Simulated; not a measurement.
**Run report: BSiH₄O₂F, molecular dynamics (part 1 of 3)**

- system: BSiH₄O₂F
- method: RKS r2SCAN/def2-SVP

It belongs to a series of runs on one base structure; here: dynamics from the highest image of the converged band. Figures and captions count atoms from 1; the log counts them from 0 in places.

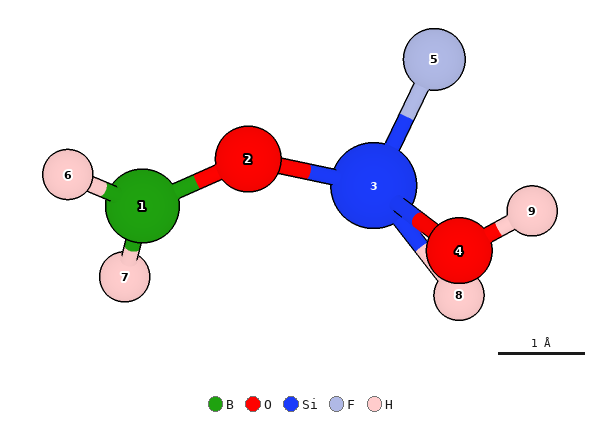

Fig. 1: The starting structure (ball-and-stick view, seen at a tilt; atoms are numbered from 1 in the order of the input). Bond lengths as drawn: B–H 1.21 Å, B–O 1.36 Å, F–Si 1.63 Å, H–O 0.98 Å, H–Si 1.63 Å and O–Si 1.68 to 1.86 Å.

## Input file
```yaml
crystal:
  periodic: [false, false, false]
  atoms:
    - { symbol: B, position_ang: [0.05597, 1.218386, 1.603898] }
    - { symbol: O, position_ang: [0.32114, 0.820404, 0.33438] }
    - { symbol: Si, position_ang: [-0.542181, -0.135649, -0.742928] }
    - { symbol: O, position_ang: [0.532582, -1.65233, -0.844868] }
    - { symbol: F, position_ang: [-0.196896, 0.531411, -2.19088] }
    - { symbol: H, position_ang: [0.909061, 1.85072, 2.181985] }
    - { symbol: H, position_ang: [-1.004848, 0.941896, 2.125355] }
    - { symbol: H, position_ang: [-0.760289, -1.749951, -0.718516] }
    - { symbol: H, position_ang: [0.773861, -1.871287, -1.765626] }
basis:
  gaussian: { orbitals: def2-SVP }
hamiltonian:
  xc: r2scan
md:
  timestep: 0.5
  n_steps: 200
  ensemble: nve
  temperature: 300.0
  initial_velocities: maxwell_boltzmann
  seed: 10426
```

Machine: 2 threads of INTEL XEON PLATINUM @ 2.30GHz (Emerald Rapids), 24 GiB of memory available, shared host.

Launched with:
```bash
dft run input.yaml --threads 2 --pin off --max-ram 3072MiB --backend cpu --events-out ev --progress --plain --runs-dir out
```

## The program's output
```
Engine: dft, x86_64-unknown-linux-gnu
Functional definition: r2SCAN
  parameter k0 = 0.174
  parameter k1 = 0.065
  parameter a1 = 4.9479
  exchange = r2scan_x(k0 = k0, k1 = k1, a1 = a1)
  correlation = r2scan_c
1016 factors; their error is unknown
mean field evaluation 1: about -15410.6684 eV, gradient 6.8e1 eV
mean field evaluation 2: about -15378.1427 eV, gradient 1.4e2 eV
mean field evaluation 4: about -15418.4593 eV, gradient 1.4e1 eV
mean field evaluation 8: about -15418.8364 eV, gradient 2.6e-1 eV
mean field evaluation 16: about -15418.7840 eV, gradient 3.2e-4 eV
mean field -15418.78402765 eV, -566.6298617888 hartree, gradient 6.4e-5 eV, S^2 0.000000; 0 other end points of the search recorded, 0 dependent functions left out
the calculation of the forces begins
reference -15418.78403821 eV, -566.6298621770 hartree; 24, 24 occupied and 70, 70 virtual orbitals, 1016 factors
md step     0: t =     0.00 fs  T =   300.0 K  F+E_penalty+E_count = -15418.78402765 eV  E_kin = 0.271446 eV  conserved = -15418.51258165 eV  (28 SCF iters)
these checks for a lower state are left out or cut short: starts, cluster_reference, orbital_swaps, neighbouring_geometries, increment
1016 factors; their error is unknown
mean field -15418.77726699 eV, -566.6296133392 hartree, gradient 2.1e-5 eV, S^2 0.000000; 0 other end points of the search recorded, 0 dependent functions left out
the calculation of the forces begins
reference -15418.77727755 eV, -566.6296137275 hartree; 24, 24 occupied and 70, 70 virtual orbitals, 1016 factors
md step     1: t =     0.50 fs  T =   292.6 K  F+E_penalty+E_count = -15418.77726699 eV  E_kin = 0.264722 eV  conserved = -15418.51254493 eV  (32 SCF iters)
[... from here on the SCF iterations and repeated set-up lines of each step are left out, up to the last step ...]
md step     2: t =     1.00 fs  T =   271.8 K  F+E_penalty+E_count = -15418.75823872 eV  E_kin = 0.245933 eV  conserved = -15418.51230616 eV  (32 SCF iters)
md step     3: t =     1.50 fs  T =   242.1 K  F+E_penalty+E_count = -15418.73095196 eV  E_kin = 0.219036 eV  conserved = -15418.51191603 eV  (32 SCF iters)
md step     4: t =     2.00 fs  T =   210.2 K  F+E_penalty+E_count = -15418.70169913 eV  E_kin = 0.190210 eV  conserved = -15418.51148880 eV  (32 SCF iters)
md step     5: t =     2.50 fs  T =   183.5 K  F+E_penalty+E_count = -15418.67724188 eV  E_kin = 0.166069 eV  conserved = -15418.51117247 eV  (32 SCF iters)
md step     6: t =     3.00 fs  T =   167.4 K  F+E_penalty+E_count = -15418.66252913 eV  E_kin = 0.151441 eV  conserved = -15418.51108795 eV  (32 SCF iters)
md step     7: t =     3.50 fs  T =   163.1 K  F+E_penalty+E_count = -15418.65887592 eV  E_kin = 0.147613 eV  conserved = -15418.51126334 eV  (32 SCF iters)
md step     8: t =     4.00 fs  T =   167.9 K  F+E_penalty+E_count = -15418.66355981 eV  E_kin = 0.151947 eV  conserved = -15418.51161242 eV  (32 SCF iters)
md step     9: t =     4.50 fs  T =   175.9 K  F+E_penalty+E_count = -15418.67113423 eV  E_kin = 0.159155 eV  conserved = -15418.51197884 eV  (32 SCF iters)
md step    10: t =     5.00 fs  T =   180.8 K  F+E_penalty+E_count = -15418.67580258 eV  E_kin = 0.163586 eV  conserved = -15418.51221696 eV  (32 SCF iters)
md step    11: t =     5.50 fs  T =   178.4 K  F+E_penalty+E_count = -15418.67365747 eV  E_kin = 0.161402 eV  conserved = -15418.51225545 eV  (32 SCF iters)
md step    12: t =     6.00 fs  T =   167.6 K  F+E_penalty+E_count = -15418.66380240 eV  E_kin = 0.151682 eV  conserved = -15418.51212066 eV  (32 SCF iters)
md step    13: t =     6.50 fs  T =   150.4 K  F+E_penalty+E_count = -15418.64802974 eV  E_kin = 0.136129 eV  conserved = -15418.51190055 eV  (32 SCF iters)
md step    14: t =     7.00 fs  T =   130.2 K  F+E_penalty+E_count = -15418.62952253 eV  E_kin = 0.117833 eV  conserved = -15418.51168952 eV  (33 SCF iters)
md step    15: t =     7.50 fs  T =   110.4 K  F+E_penalty+E_count = -15418.61142850 eV  E_kin = 0.099887 eV  conserved = -15418.51154123 eV  (32 SCF iters)
md step    16: t =     8.00 fs  T =    93.5 K  F+E_penalty+E_count = -15418.59601832 eV  E_kin = 0.084562 eV  conserved = -15418.51145657 eV  (32 SCF iters)
md step    17: t =     8.50 fs  T =    80.9 K  F+E_penalty+E_count = -15418.58462796 eV  E_kin = 0.073222 eV  conserved = -15418.51140592 eV  (30 SCF iters)
md step    18: t =     9.00 fs  T =    73.7 K  F+E_penalty+E_count = -15418.57806517 eV  E_kin = 0.066701 eV  conserved = -15418.51136449 eV  (32 SCF iters)
md step    19: t =     9.50 fs  T =    72.5 K  F+E_penalty+E_count = -15418.57697030 eV  E_kin = 0.065639 eV  conserved = -15418.51133134 eV  (32 SCF iters)
md step    20: t =    10.00 fs  T =    77.9 K  F+E_penalty+E_count = -15418.58183117 eV  E_kin = 0.070504 eV  conserved = -15418.51132709 eV  (32 SCF iters)
md step    21: t =    10.50 fs  T =    89.8 K  F+E_penalty+E_count = -15418.59267405 eV  E_kin = 0.081295 eV  conserved = -15418.51137919 eV  (32 SCF iters)
md step    22: t =    11.00 fs  T =   107.4 K  F+E_penalty+E_count = -15418.60864939 eV  E_kin = 0.097143 eV  conserved = -15418.51150614 eV  (32 SCF iters)
md step    23: t =    11.50 fs  T =   128.3 K  F+E_penalty+E_count = -15418.62775818 eV  E_kin = 0.116052 eV  conserved = -15418.51170606 eV  (31 SCF iters)
md step    24: t =    12.00 fs  T =   149.1 K  F+E_penalty+E_count = -15418.64690214 eV  E_kin = 0.134952 eV  conserved = -15418.51195037 eV  (31 SCF iters)
md step    25: t =    12.50 fs  T =   166.0 K  F+E_penalty+E_count = -15418.66235802 eV  E_kin = 0.150176 eV  conserved = -15418.51218240 eV  (32 SCF iters)
md step    26: t =    13.00 fs  T =   175.0 K  F+E_penalty+E_count = -15418.67068050 eV  E_kin = 0.158355 eV  conserved = -15418.51232578 eV  (32 SCF iters)
md step    27: t =    13.50 fs  T =   174.2 K  F+E_penalty+E_count = -15418.66989037 eV  E_kin = 0.157585 eV  conserved = -15418.51230504 eV  (32 SCF iters)
md step    28: t =    14.00 fs  T =   164.2 K  F+E_penalty+E_count = -15418.66060773 eV  E_kin = 0.148527 eV  conserved = -15418.51208116 eV  (32 SCF iters)
md step    29: t =    14.50 fs  T =   149.1 K  F+E_penalty+E_count = -15418.64657923 eV  E_kin = 0.134888 eV  conserved = -15418.51169136 eV  (32 SCF iters)
md step    30: t =    15.00 fs  T =   135.7 K  F+E_penalty+E_count = -15418.63403777 eV  E_kin = 0.122779 eV  conserved = -15418.51125848 eV  (32 SCF iters)
md step    31: t =    15.50 fs  T =   131.3 K  F+E_penalty+E_count = -15418.62977743 eV  E_kin = 0.118827 eV  conserved = -15418.51095023 eV  (32 SCF iters)
md step    32: t =    16.00 fs  T =   141.1 K  F+E_penalty+E_count = -15418.63860206 eV  E_kin = 0.127710 eV  conserved = -15418.51089247 eV  (32 SCF iters)
md step    33: t =    16.50 fs  T =   166.2 K  F+E_penalty+E_count = -15418.66143599 eV  E_kin = 0.150343 eV  conserved = -15418.51109338 eV  (31 SCF iters)
md step    34: t =    17.00 fs  T =   203.1 K  F+E_penalty+E_count = -15418.69520040 eV  E_kin = 0.183761 eV  conserved = -15418.51143942 eV  (31 SCF iters)
md step    35: t =    17.50 fs  T =   246.2 K  F+E_penalty+E_count = -15418.73451783 eV  E_kin = 0.222751 eV  conserved = -15418.51176679 eV  (31 SCF iters)
md step    36: t =    18.00 fs  T =   289.8 K  F+E_penalty+E_count = -15418.77420539 eV  E_kin = 0.262253 eV  conserved = -15418.51195199 eV  (28 SCF iters)
md step    37: t =    18.50 fs  T =   330.7 K  F+E_penalty+E_count = -15418.81121331 eV  E_kin = 0.299250 eV  conserved = -15418.51196363 eV  (31 SCF iters)
md step    38: t =    19.00 fs  T =   368.4 K  F+E_penalty+E_count = -15418.84521099 eV  E_kin = 0.333353 eV  conserved = -15418.51185773 eV  (30 SCF iters)
md step    39: t =    19.50 fs  T =   404.6 K  F+E_penalty+E_count = -15418.87783638 eV  E_kin = 0.366094 eV  conserved = -15418.51174258 eV  (30 SCF iters)
md step    40: t =    20.00 fs  T =   441.4 K  F+E_penalty+E_count = -15418.91113422 eV  E_kin = 0.399400 eV  conserved = -15418.51173434 eV  (30 SCF iters)
md step    41: t =    20.50 fs  T =   479.6 K  F+E_penalty+E_count = -15418.94584835 eV  E_kin = 0.433935 eV  conserved = -15418.51191378 eV  (30 SCF iters)
md step    42: t =    21.00 fs  T =   517.2 K  F+E_penalty+E_count = -15418.98027461 eV  E_kin = 0.468011 eV  conserved = -15418.51226407 eV  (30 SCF iters)
md step    43: t =    21.50 fs  T =   550.4 K  F+E_penalty+E_count = -15419.01057746 eV  E_kin = 0.497971 eV  conserved = -15418.51260680 eV  (30 SCF iters)
md step    44: t =    22.00 fs  T =   575.5 K  F+E_penalty+E_count = -15419.03338844 eV  E_kin = 0.520768 eV  conserved = -15418.51262011 eV  (30 SCF iters)
md step    45: t =    22.50 fs  T =   594.8 K  F+E_penalty+E_count = -15419.05021194 eV  E_kin = 0.538146 eV  conserved = -15418.51206624 eV  (30 SCF iters)
md step    46: t =    23.00 fs  T =   617.8 K  F+E_penalty+E_count = -15419.07023052 eV  E_kin = 0.559041 eV  conserved = -15418.51118908 eV  (30 SCF iters)
md step    47: t =    23.50 fs  T =   658.2 K  F+E_penalty+E_count = -15419.10629820 eV  E_kin = 0.595531 eV  conserved = -15418.51076736 eV  (29 SCF iters)
md step    48: t =    24.00 fs  T =   721.4 K  F+E_penalty+E_count = -15419.16409269 eV  E_kin = 0.652694 eV  conserved = -15418.51139855 eV  (30 SCF iters)
md step    49: t =    24.50 fs  T =   797.4 K  F+E_penalty+E_count = -15419.23426552 eV  E_kin = 0.721494 eV  conserved = -15418.51277173 eV  (30 SCF iters)
md step    50: t =    25.00 fs  T =   865.3 K  F+E_penalty+E_count = -15419.29696085 eV  E_kin = 0.782960 eV  conserved = -15418.51400113 eV  (30 SCF iters)
md step    51: t =    25.50 fs  T =   906.0 K  F+E_penalty+E_count = -15419.33429975 eV  E_kin = 0.819806 eV  conserved = -15418.51449400 eV  (30 SCF iters)
md step    52: t =    26.00 fs  T =   911.7 K  F+E_penalty+E_count = -15419.33916021 eV  E_kin = 0.824922 eV  conserved = -15418.51423819 eV  (30 SCF iters)
md step    53: t =    26.50 fs  T =   886.7 K  F+E_penalty+E_count = -15419.31582154 eV  E_kin = 0.802312 eV  conserved = -15418.51350913 eV  (30 SCF iters)
md step    54: t =    27.00 fs  T =   843.8 K  F+E_penalty+E_count = -15419.27608717 eV  E_kin = 0.763505 eV  conserved = -15418.51258241 eV  (30 SCF iters)
md step    55: t =    27.50 fs  T =   799.4 K  F+E_penalty+E_count = -15419.23501136 eV  E_kin = 0.723347 eV  conserved = -15418.51166461 eV  (28 SCF iters)
md step    56: t =    28.00 fs  T =   769.8 K  F+E_penalty+E_count = -15419.20747403 eV  E_kin = 0.696539 eV  conserved = -15418.51093534 eV  (30 SCF iters)
md step    57: t =    28.50 fs  T =   767.7 K  F+E_penalty+E_count = -15419.20519477 eV  E_kin = 0.694625 eV  conserved = -15418.51057005 eV  (30 SCF iters)
md step    58: t =    29.00 fs  T =   799.3 K  F+E_penalty+E_count = -15419.23390397 eV  E_kin = 0.723188 eV  conserved = -15418.51071571 eV  (30 SCF iters)
md step    59: t =    29.50 fs  T =   861.7 K  F+E_penalty+E_count = -15419.29108829 eV  E_kin = 0.779658 eV  conserved = -15418.51143009 eV  (30 SCF iters)
md step    60: t =    30.00 fs  T =   942.3 K  F+E_penalty+E_count = -15419.36522615 eV  E_kin = 0.852609 eV  conserved = -15418.51261678 eV  (30 SCF iters)
md step    61: t =    30.50 fs  T =  1020.7 K  F+E_penalty+E_count = -15419.43751788 eV  E_kin = 0.923555 eV  conserved = -15418.51396265 eV  (30 SCF iters)
md step    62: t =    31.00 fs  T =  1074.4 K  F+E_penalty+E_count = -15419.48703689 eV  E_kin = 0.972139 eV  conserved = -15418.51489785 eV  (30 SCF iters)
md step    63: t =    31.50 fs  T =  1088.5 K  F+E_penalty+E_count = -15419.49962677 eV  E_kin = 0.984895 eV  conserved = -15418.51473207 eV  (30 SCF iters)
md step    64: t =    32.00 fs  T =  1066.2 K  F+E_penalty+E_count = -15419.47795307 eV  E_kin = 0.964748 eV  conserved = -15418.51320515 eV  (30 SCF iters)
md step    65: t =    32.50 fs  T =  1031.4 K  F+E_penalty+E_count = -15419.44443239 eV  E_kin = 0.933249 eV  conserved = -15418.51118347 eV  (30 SCF iters)
md step    66: t =    33.00 fs  T =  1014.3 K  F+E_penalty+E_count = -15419.42806969 eV  E_kin = 0.917776 eV  conserved = -15418.51029378 eV  (30 SCF iters)
md step    67: t =    33.50 fs  T =  1028.3 K  F+E_penalty+E_count = -15419.44158124 eV  E_kin = 0.930395 eV  conserved = -15418.51118602 eV  (30 SCF iters)
md step    68: t =    34.00 fs  T =  1060.5 K  F+E_penalty+E_count = -15419.47236020 eV  E_kin = 0.959587 eV  conserved = -15418.51277286 eV  (30 SCF iters)
md step    69: t =    34.50 fs  T =  1087.0 K  F+E_penalty+E_count = -15419.49724945 eV  E_kin = 0.983571 eV  conserved = -15418.51367859 eV  (30 SCF iters)
md step    70: t =    35.00 fs  T =  1092.7 K  F+E_penalty+E_count = -15419.50221353 eV  E_kin = 0.988660 eV  conserved = -15418.51355367 eV  (30 SCF iters)
md step    71: t =    35.50 fs  T =  1078.2 K  F+E_penalty+E_count = -15419.48840149 eV  E_kin = 0.975566 eV  conserved = -15418.51283597 eV  (30 SCF iters)
md step    72: t =    36.00 fs  T =  1054.8 K  F+E_penalty+E_count = -15419.46646099 eV  E_kin = 0.954429 eV  conserved = -15418.51203186 eV  (30 SCF iters)
md step    73: t =    36.50 fs  T =  1036.2 K  F+E_penalty+E_count = -15419.44897696 eV  E_kin = 0.937560 eV  conserved = -15418.51141731 eV  (30 SCF iters)
md step    74: t =    37.00 fs  T =  1033.1 K  F+E_penalty+E_count = -15419.44589250 eV  E_kin = 0.934799 eV  conserved = -15418.51109306 eV  (28 SCF iters)
md step    75: t =    37.50 fs  T =  1051.6 K  F+E_penalty+E_count = -15419.46258645 eV  E_kin = 0.951488 eV  conserved = -15418.51109860 eV  (30 SCF iters)
md step    76: t =    38.00 fs  T =  1091.5 K  F+E_penalty+E_count = -15419.49906491 eV  E_kin = 0.987600 eV  conserved = -15418.51146448 eV  (30 SCF iters)
md step    77: t =    38.50 fs  T =  1146.4 K  F+E_penalty+E_count = -15419.54948918 eV  E_kin = 1.037293 eV  conserved = -15418.51219618 eV  (30 SCF iters)
md step    78: t =    39.00 fs  T =  1203.6 K  F+E_penalty+E_count = -15419.60227905 eV  E_kin = 1.089074 eV  conserved = -15418.51320522 eV  (30 SCF iters)
md step    79: t =    39.50 fs  T =  1246.2 K  F+E_penalty+E_count = -15419.64183438 eV  E_kin = 1.127630 eV  conserved = -15418.51420433 eV  (30 SCF iters)
md step    80: t =    40.00 fs  T =  1258.5 K  F+E_penalty+E_count = -15419.65333571 eV  E_kin = 1.138683 eV  conserved = -15418.51465234 eV  (30 SCF iters)
md step    81: t =    40.50 fs  T =  1234.6 K  F+E_penalty+E_count = -15419.63104653 eV  E_kin = 1.117073 eV  conserved = -15418.51397380 eV  (30 SCF iters)
md step    82: t =    41.00 fs  T =  1187.1 K  F+E_penalty+E_count = -15419.58631755 eV  E_kin = 1.074107 eV  conserved = -15418.51221067 eV  (30 SCF iters)
md step    83: t =    41.50 fs  T =  1144.3 K  F+E_penalty+E_count = -15419.54589365 eV  E_kin = 1.035370 eV  conserved = -15418.51052385 eV  (30 SCF iters)
md step    84: t =    42.00 fs  T =  1132.0 K  F+E_penalty+E_count = -15419.53464076 eV  E_kin = 1.024294 eV  conserved = -15418.51034683 eV  (30 SCF iters)
md step    85: t =    42.50 fs  T =  1153.4 K  F+E_penalty+E_count = -15419.55538313 eV  E_kin = 1.043651 eV  conserved = -15418.51173185 eV  (30 SCF iters)
md step    86: t =    43.00 fs  T =  1187.7 K  F+E_penalty+E_count = -15419.58799863 eV  E_kin = 1.074634 eV  conserved = -15418.51336508 eV  (30 SCF iters)
md step    87: t =    43.50 fs  T =  1208.5 K  F+E_penalty+E_count = -15419.60766964 eV  E_kin = 1.093489 eV  conserved = -15418.51418060 eV  (29 SCF iters)
md step    88: t =    44.00 fs  T =  1201.1 K  F+E_penalty+E_count = -15419.60084142 eV  E_kin = 1.086749 eV  conserved = -15418.51409235 eV  (29 SCF iters)
md step    89: t =    44.50 fs  T =  1165.1 K  F+E_penalty+E_count = -15419.56768645 eV  E_kin = 1.054203 eV  conserved = -15418.51348376 eV  (30 SCF iters)
md step    90: t =    45.00 fs  T =  1110.0 K  F+E_penalty+E_count = -15419.51700624 eV  E_kin = 1.004318 eV  conserved = -15418.51268778 eV  (30 SCF iters)
md step    91: t =    45.50 fs  T =  1049.0 K  F+E_penalty+E_count = -15419.46108570 eV  E_kin = 0.949185 eV  conserved = -15418.51190076 eV  (30 SCF iters)
md step    92: t =    46.00 fs  T =   995.8 K  F+E_penalty+E_count = -15419.41232417 eV  E_kin = 0.901055 eV  conserved = -15418.51126868 eV  (30 SCF iters)
md step    93: t =    46.50 fs  T =   961.3 K  F+E_penalty+E_count = -15419.38070030 eV  E_kin = 0.869769 eV  conserved = -15418.51093171 eV  (28 SCF iters)
md step    94: t =    47.00 fs  T =   951.0 K  F+E_penalty+E_count = -15419.37146505 eV  E_kin = 0.860457 eV  conserved = -15418.51100809 eV  (31 SCF iters)
md step    95: t =    47.50 fs  T =   963.5 K  F+E_penalty+E_count = -15419.38330269 eV  E_kin = 0.871754 eV  conserved = -15418.51154850 eV  (30 SCF iters)
md step    96: t =    48.00 fs  T =   989.4 K  F+E_penalty+E_count = -15419.40771057 eV  E_kin = 0.895251 eV  conserved = -15418.51245910 eV  (31 SCF iters)
md step    97: t =    48.50 fs  T =  1013.9 K  F+E_penalty+E_count = -15419.43077100 eV  E_kin = 0.917363 eV  conserved = -15418.51340796 eV  (30 SCF iters)
md step    98: t =    49.00 fs  T =  1022.0 K  F+E_penalty+E_count = -15419.43856084 eV  E_kin = 0.924740 eV  conserved = -15418.51382121 eV  (30 SCF iters)
md step    99: t =    49.50 fs  T =  1008.6 K  F+E_penalty+E_count = -15419.42579350 eV  E_kin = 0.912596 eV  conserved = -15418.51319753 eV  (30 SCF iters)
md step   100: t =    50.00 fs  T =   984.5 K  F+E_penalty+E_count = -15419.40257494 eV  E_kin = 0.890805 eV  conserved = -15418.51176995 eV  (30 SCF iters)
md step   101: t =    50.50 fs  T =   971.8 K  F+E_penalty+E_count = -15419.39007207 eV  E_kin = 0.879336 eV  conserved = -15418.51073615 eV  (30 SCF iters)
md step   102: t =    51.00 fs  T =   985.8 K  F+E_penalty+E_count = -15419.40310136 eV  E_kin = 0.891953 eV  conserved = -15418.51114873 eV  (30 SCF iters)
md step   103: t =    51.50 fs  T =  1020.0 K  F+E_penalty+E_count = -15419.43550984 eV  E_kin = 0.922893 eV  conserved = -15418.51261723 eV  (31 SCF iters)
md step   104: t =    52.00 fs  T =  1051.8 K  F+E_penalty+E_count = -15419.46553853 eV  E_kin = 0.951675 eV  conserved = -15418.51386313 eV  (31 SCF iters)
md step   105: t =    52.50 fs  T =  1060.7 K  F+E_penalty+E_count = -15419.47393646 eV  E_kin = 0.959766 eV  conserved = -15418.51417085 eV  (31 SCF iters)
md step   106: t =    53.00 fs  T =  1040.4 K  F+E_penalty+E_count = -15419.45510131 eV  E_kin = 0.941414 eV  conserved = -15418.51368689 eV  (31 SCF iters)
```

The r2SCAN/def2-SVP dynamics run behind this (9 atoms in its input) needed 3.5 min (wall time) on 2 threads of Intel Xeon Platinum 8581C (Emerald Rapids). The machine was shared with other jobs. The program was a development build.
